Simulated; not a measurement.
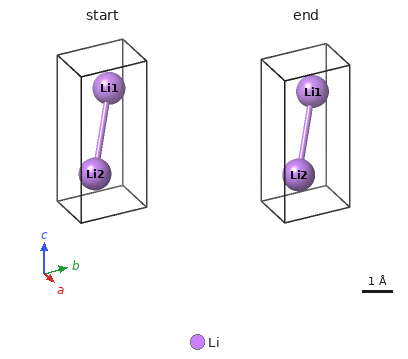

The structure of a crystal of Li (built on the hcp type) (coarse preliminary run) before (left) and after (right) a relaxation, at one scale.

A ball-and-stick model of the cell of the calculation, seen slightly off an axis.

Theory: DFT PBE, scalar-relativistic, plane waves, PAW.

Input file:
```yaml
crystal:
  lattice:
    - [3.1090219029, 0.0, 0.0]
    - [-1.5545109515, 2.6924919489, 0.0]
    - [0.0, 0.0, 5.0780691081]
  atoms:
    - { symbol: Li, position: [0.3333333333, 0.6666666667, 0.75] }
    - { symbol: Li, position: [0.6666666667, 0.3333333333, 0.25] }
basis:
  ecutwfc: 600
  ecutrho_ratio: 5
kpoints:
  mp_grid: { grid: [8, 8, 4] }
hamiltonian:
  xc: pbe
scf:
  occupations: { method: gaussian, width: 0.05 }
output:
  forces: true
  stress: true
  eigenvalues: true
relax:
  f_tol: 0.03
  max_steps: 60
  cell: { stress_tol: 0.3 }
```

**What changed between the two?**

The energy falls by 2.5 meV per atom in 2 accepted moves (3 points after the start). All forces vanish by symmetry, so only the cell relaxes. Pressure: −0.59 GPa at the start and 0.01 GPa at the end. The SCF was repeated once at an unchanged geometry on a basis and grid sized afresh for the cell, which shifted the energy by less than 0.05 meV per atom at most. The atoms keep their places relative to the cell (all moves are under 0.005 Å). The drawn cell changes as follows: a = b 3.109 → 3.081 Å (−0.9 %), c 5.078 → 4.931 Å (−2.9 %); the volume changes by −4.6 %. Some distances before and after: Li1–Li2 3.109 → 3.040 Å, Li1–Li1 3.109 → 3.081 Å. The space group stays P6_3/mmc (No. 194). The run took roughly 1.8 core-seconds on a shared host.
